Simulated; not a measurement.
CH$_{5}$AlOS

Input file:

```
crystal:
  periodic: [false, false, false]
  atoms:
    - {symbol: Al, position_ang: [-0.432780, 0.092685, -0.641529]}
    - {symbol: O, position_ang: [-0.516350, -1.565193, 0.425924]}
    - {symbol: S, position_ang: [-2.006144, -0.351337, -1.869126]}
    - {symbol: H, position_ang: [-1.336016, -1.833711, -0.062224]}
    - {symbol: C, position_ang: [1.013772, 1.162738, 0.081391]}
    - {symbol: H, position_ang: [-0.646661, -1.644049, 1.378198]}
    - {symbol: H, position_ang: [0.822050, 1.442553, 1.121662]}
    - {symbol: H, position_ang: [1.143022, 2.083276, -0.491467]}
    - {symbol: H, position_ang: [1.959108, 0.613139, 0.057272]}
basis:
  gaussian: {orbitals: def2-TZVPP}
hamiltonian: {xc: pbe0, dispersion: d4}
output: {orbitals: {seedname: orbitals}}
```

Command:

```sh
dft run in.yaml --threads 4 --pin off --events-out ev --progress --plain --max-ram 9574MiB
```

The product side of a reaction path; geometry: PBE0-D4/def2-TZVP.

Theory: RKS PBE0-D4/def2-TZVPP.

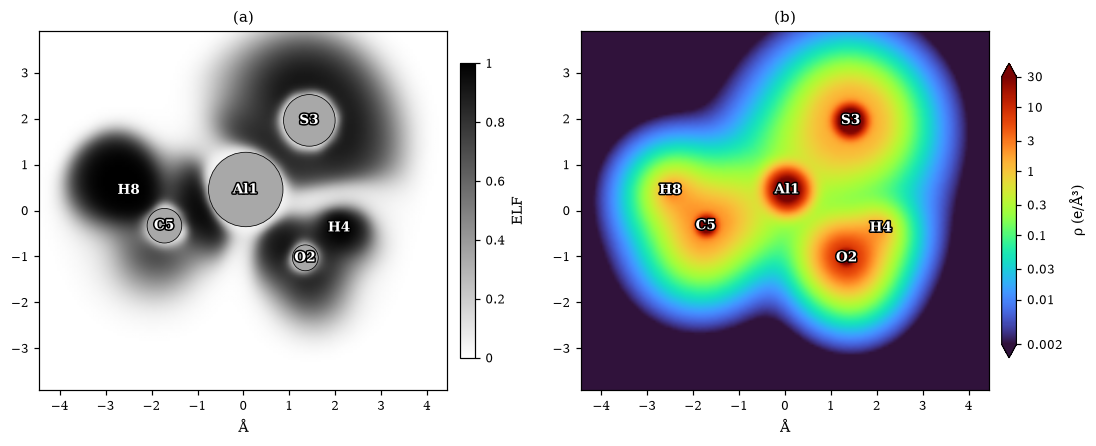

Figure 1. (a) ELF; (b) electron density on the plane of atoms O2, Al1 and S3. Grey discs cover the atomic cores in the ELF map.

Describe what can be read from this map.

Answer.
- The plane passes through Al, O, S, H and C nuclei.
- C–Al (1.94 Å): ρ at the midpoint is about 0.73 e/Å³; the ELF peaks at about 0.95 between the atoms: a polar covalent bond.
- Al–O (1.97 Å): the density is about 0.46 e/Å³ at the midpoint; the ELF peaks at about 0.90 in the valence shell of O, 0.6 Å from its nucleus, and is about 0.50 at the midpoint.
- Al–S (2.04 Å): the density is about 0.8 e/Å³ at the midpoint; the ELF peaks at about 0.85 in the valence shell of S, 0.9 Å from its nucleus, and is about 0.80 at the midpoint.
- O–H (0.99 Å): ρ is about 3.7 e/Å³ halfway; the ELF climbs to about 1 towards the hydrogen, as it does in any bond to H (a covalent bond by its length).
- C–H (1.09 Å): ρ at the midpoint is about 1.9 e/Å³; the ELF climbs to about 1 towards the hydrogen (an ordinary covalent bond to hydrogen).
- The ELF also peaks beside S3, away from the bonds: lone-pair regions.

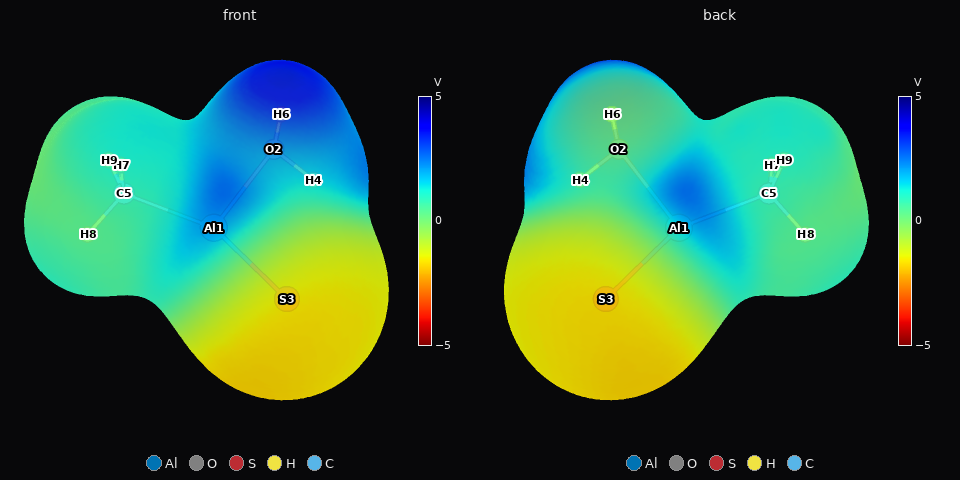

Figure 2. The molecular electrostatic potential painted on the density surface at 0.002 e/bohr³, seen from the front and from behind; the colour scale runs from red (negative) to blue (positive).

Where is the surface potential most negative and most positive?

Answer. The most negative region (about −1.8 V) lies over S3, the most positive (about +4.0 V) over H6.

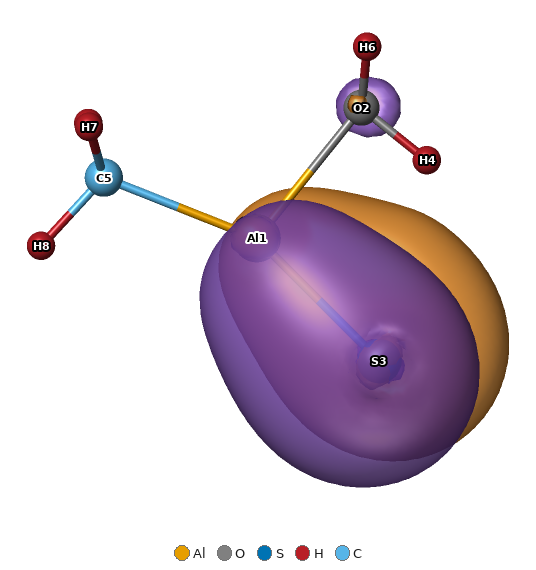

Figure 3. The HOMO−1 at ±0.08 Å⁻³ᐟ² (orange and purple are the two phases), seen across its widest extent.

Where does this orbital lie, and at what energy?

Answer. It lies mainly on S3 (about 80 %) and Al1 (about 20 %). Its energy is −6.21 eV.

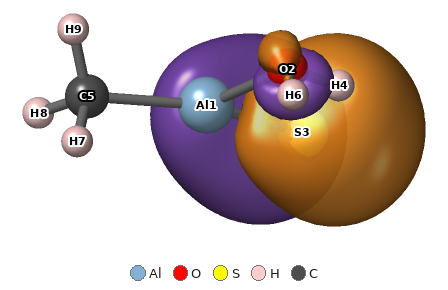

Figure 4. The HOMO at ±0.08 Å⁻³ᐟ² (orange and purple are the two phases), seen from one side.

Where does this orbital lie, and at what energy?

Answer. By Hirshfeld shares it lies mainly on S3 (about 80 %); largely a lone pair of S3. Its energy is −6.18 eV.

Timing: the PBE0-D4/def2-TZVPP run behind this (9 atoms in its input) needed 2.4 s on 4 threads of Intel Xeon Platinum 8488C. The host was shared, so the time is rough. The program was a development build.
